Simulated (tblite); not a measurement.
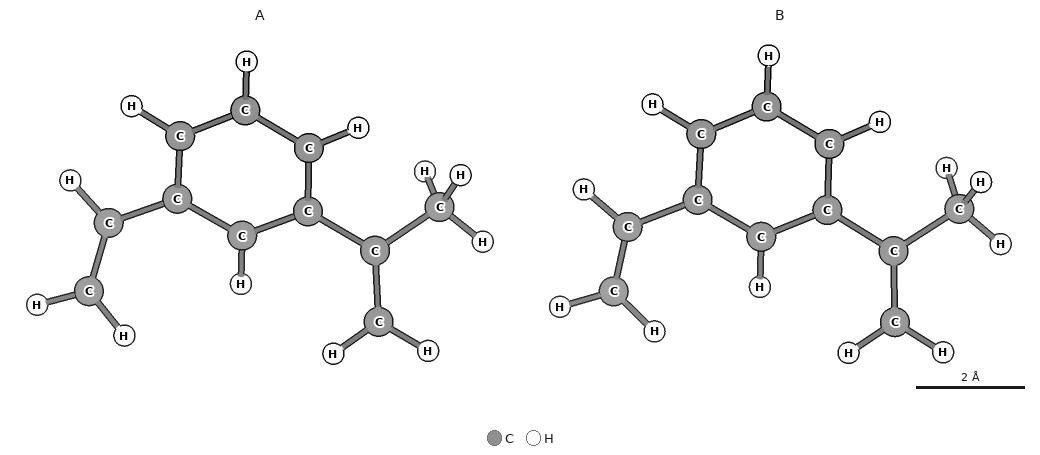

Two geometries of C11H12, drawn at one scale. One is the start of a relaxation, the other its converged end. A ball-and-stick model, seen at a tilt.

Level of theory: tblite, GFN2-xTB geometry optimisation, gas phase. 

Which one is relaxed?

Structure B is the relaxed one. The largest move after the best rigid fit is that of an H atom, 0.63 Å. By element the largest moves are H 0.63 Å, C 0.22 Å. Near-neighbour distances that change, for instance: C–C 1.406 → 1.381 Å, C–C 1.415 → 1.393 Å, C–H 1.092 → 1.077 Å, C–C 1.515 → 1.501 Å. Groups turn about C–C by about 25°. Over 84 geometry steps the energy falls by 9.82 kJ/mol. The run took 0.52 s on 2 threads of Intel(R) Xeon(R) 6975P-C (shared host).
